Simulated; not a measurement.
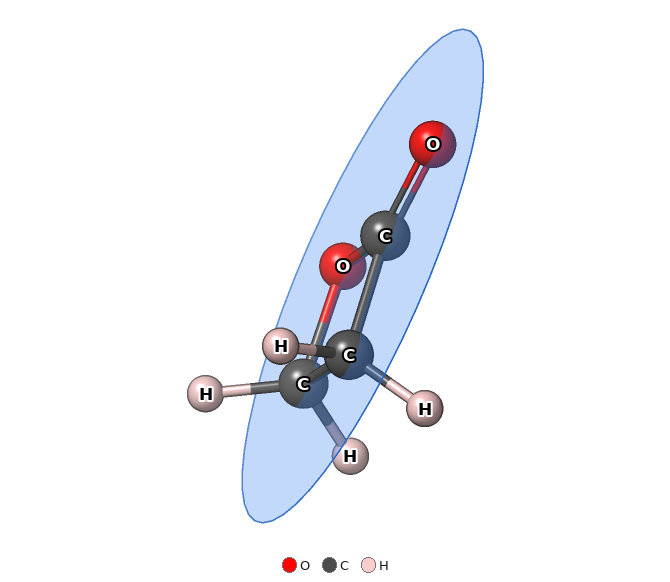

All proper rotation axes (lines) and mirror planes (discs) of the structure are drawn in. Depth is shown by fading: the farther an atom, the more it takes the colour of the background. The geometry was computed by an optimisation with PBE-D4/def2-SVP. No frequency run is at hand to confirm it as a minimum.

Q: Name the symmetry elements and the point group.

A: It has 1 mirror plane. Point group Cs. The group has 2 operations. The geometry is achiral, and symmetry allows a dipole moment.

Timing: a run of the calculation behind this (9 atoms in its input) took 6 s (wall time) on 4 threads of Arm Neoverse V1. The host was shared with other jobs. The program was a development build.
